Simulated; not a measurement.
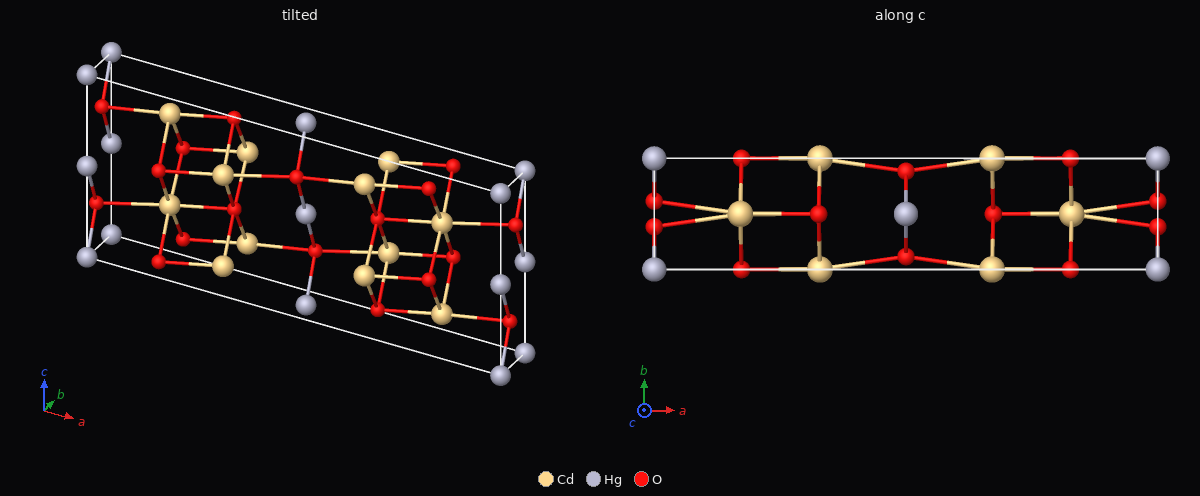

An orthographic ball-and-stick view of the structure, slightly off an axis and along the c axis. The lines enclose the conventional unit cell; boundary atoms appear with their images.

Cd2HgO3, space group C2/c (No. 15), a = 15.646 Å, b = 3.370 Å, c = 6.712 Å, α = 90.00°, β = 102.39°, γ = 90.00°. Starting structure: a structure type filled with these elements by a generator (whether the compound takes this form wasn't checked). Earlier steps of the study, as a rule a relaxation of our own, may have changed the cell and positions, so they can lie some per cent off the listed ones. An electronic-structure calculation with the program was run on it.

This one geometry was computed with an electronic-structure code (DFT, plane waves, PAW) at three levels of theory: r2SCAN, PBEsol and PBE.

Q: Which level gives the highest pressure at this volume, and what does that say about its equilibrium volume?

A: Highest: PBE (0.0 GPa), which points to the largest equilibrium volume. Lowest, with the smallest volume: PBEsol (-6.1 GPa). Levels within 0.5 GPa of each other can't be told apart.

Q: How does the band gap change with the level of theory?

A: PBEsol: a gap of 0.26 eV, indirect; PBE: a gap of 0.29 eV, indirect; r2SCAN: a gap of 0.47 eV, indirect.

Q: Collect the results in a table.

A:
| level | cutoff (eV) | k-mesh of the run's cell | gap (eV) | pressure (GPa) |
| --- | --- | --- | --- | --- |
| r2SCAN | 500 | 12×12×6 | 0.47 | -4.9 |
| PBEsol | 420 | 12×12×6 | 0.26 | -6.1 |
| PBE | 420 | 12×12×6 | 0.29 | 0.0 |

Gaps are taken on the k-mesh, the band path or extra points of each run.

Wall time of the runs with 12 atoms in the input: PBE single point, 3 min; PBEsol single point, 3.6 min; r2SCAN single point, 5.4 min. They ran on 4 threads of Intel Xeon Platinum 8488C (Sapphire Rapids). Launch command: `dft run input.yaml --threads 4 --pin off --max-ram 8192MiB --backend cpu --events-out ev --progress --plain --runs-dir out`. This isn't a like-for-like benchmark. The hosts were shared, and the program was a development build.
